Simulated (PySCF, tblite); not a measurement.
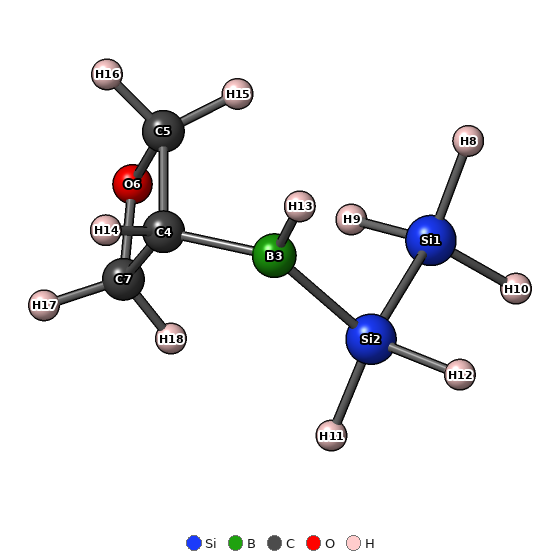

Geometry used (C₃H₁₁BOSi₂, SMILES [SiH3][SiH2]BC1COC1).

Kohn-Sham orbital energies near the frontier, CAM-B3LYP/def2-SVPD, PySCF 2.14.0, at a GFN2-xTB geometry (a minimum by its frequencies), isolated molecule; empty levels in grey, levels within 0.03 eV side by side.

> Where do the frontier orbitals lie?

HOMO at −8.81 eV, LUMO at −1.18 eV, 7.63 eV apart.

> On which atoms do HOMO and LUMO mostly sit?

HOMO: O6 49 %, C5/C7 10 % each. LUMO: B3 44 %, Si2 16 %, C4 9 % (Löwdin shares).

> List the levels with the atoms that carry most of them (a dash for levels above zero or within 0.03 eV of another, where shares mean little).

| orbital | energy (eV) | Löwdin shares |
| --- | --- | --- |
| LUMO+1 | 1.00 | – |
| LUMO | −1.18 | B3 44 %, Si2 16 %, C4 9 % |
| HOMO | −8.81 | O6 49 %, C5/C7 10 % each |
| HOMO−1 | −9.30 | Si2 28 %, Si1 21 %, B3 18 % |
| HOMO−2 | −10.10 | O6 26 %, C4 15 %, B3 11 % |

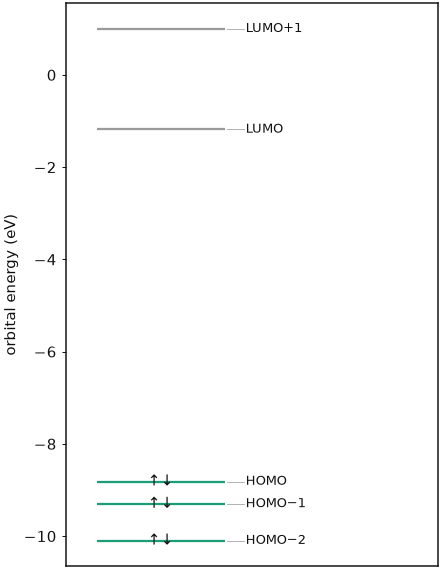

Known limits of this run: the tight-binding geometry is rougher than a DFT one and adds to the error; one conformer of a flexible molecule; empty levels above zero depend strongly on the basis.

Wall time with 18 atoms in the input: TDDFT CAM-B3LYP/def2-SVPD in PySCF, 94 s, on one thread of Arm Neoverse N1. The hosts were shared, so the times are rough.
